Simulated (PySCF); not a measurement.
## Electronic structure of C7H10O in real space

The calculation's input:

```
{"job": {"kind": "nmr", "xc": "B3LYP", "basis": "pcSseg-1", "pop": false}, "charge": 0, "multiplicity": 1}
C      0.752712    -1.404637     0.244506
C     -0.556237    -1.613592     0.228247
C     -1.775896    -0.803226    -0.108383
O     -1.637813     0.527429    -0.509654
C     -0.904563     1.352858     0.385549
C      0.324475     1.824184    -0.331568
C      1.369257     1.062098    -0.607393
C      1.720372    -0.316093    -0.131627
H      1.331371    -2.261035     0.584640
H     -0.876453    -2.597597     0.558371
H     -2.297500    -1.294901    -0.938712
H     -2.441051    -0.858236     0.775700
H     -1.542460     2.202568     0.655934
H     -0.646341     0.801976     1.295965
H      0.277498     2.821337    -0.744645
H      2.166116     1.498425    -1.199034
H      2.362554    -0.763209    -0.901119
H      2.373959    -0.178350     0.743223
```

Run with:

```sh
OMP_NUM_THREADS=1 python ens_run.py task.json out
```

Geometry: GFN2-xTB.

These are results of B3LYP/pcSseg-1, SCF density, gas phase, non-relativistic (PySCF 2.14.0), not measurements.

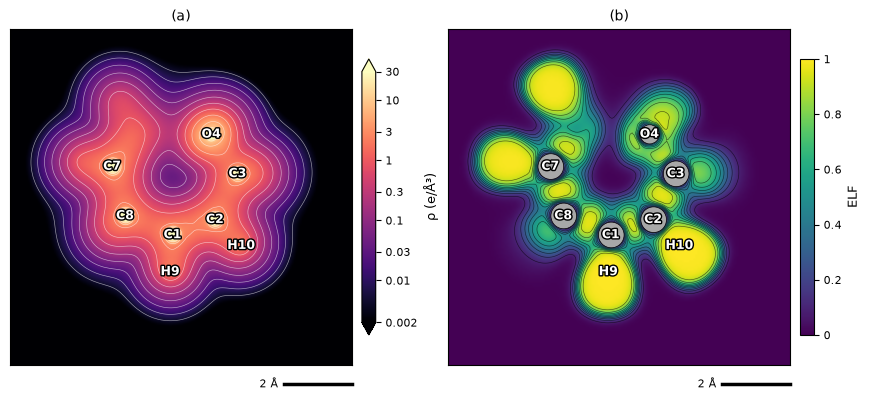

Figure 1. (a) total electron density; (b) electron localisation function on the plane of atoms C1, C8 and C7. Grey discs cover the atomic cores in the ELF map.

> Read the bonding off the picture.

The plane passes through C, O and H nuclei. C–C (1.33 Å): the density is about 2.3 e/Å³ at the midpoint; the ELF peaks at about 0.95 between the atoms (a short, multiple covalent bond). C–O (1.40 Å): ρ is about 2.1 e/Å³ halfway, with its minimum of 1.8 e/Å³ about 0.5 Å from C; the ELF peaks at about 0.90 between the atoms; a shared but strongly polarised pair. C–H (1.09 Å): the density is about 2 e/Å³ at the midpoint; the ELF climbs to about 1 towards the hydrogen, as it does in any bond to H: a covalent bond by its length. C–C (1.50 Å): ρ at the midpoint is about 1.7 e/Å³; the ELF peaks at about 0.95 between the atoms: localised, covalent bonding. The ELF also peaks beside O4, away from the bonds: lone-pair regions.

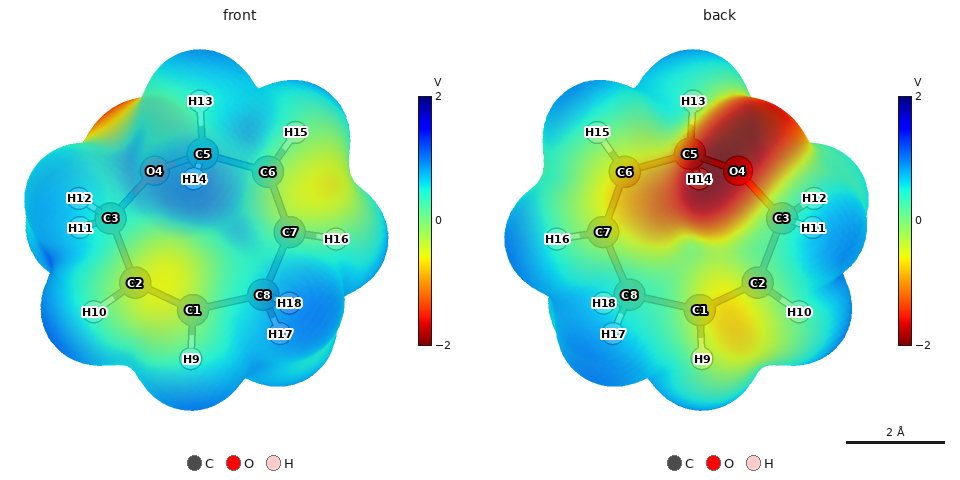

Figure 2. The electrostatic potential painted on the density surface at 0.004 e/bohr³, seen from the front and from behind; the colour scale runs from red (negative) to blue (positive).

> Which sites attract a positive test charge, and which a negative one?

A positive charge is drawn to the negative regions and a negative charge to the positive ones. The most negative region (about −1.9 V) lies over O4, the most positive (about +1.0 V) over the C and H atoms. O4 is a likely acceptor of a hydrogen bond.

> How polar is the molecule by this calculation?

Its dipole moment is 1.52 D.

Time and hardware: the B3LYP/pcSseg-1 NMR shielding run behind this (18 atoms in its input) took 23 s of wall time on one thread of Intel Xeon 6975P-C, with a peak memory of 0.86 GiB. The host was shared with other jobs.
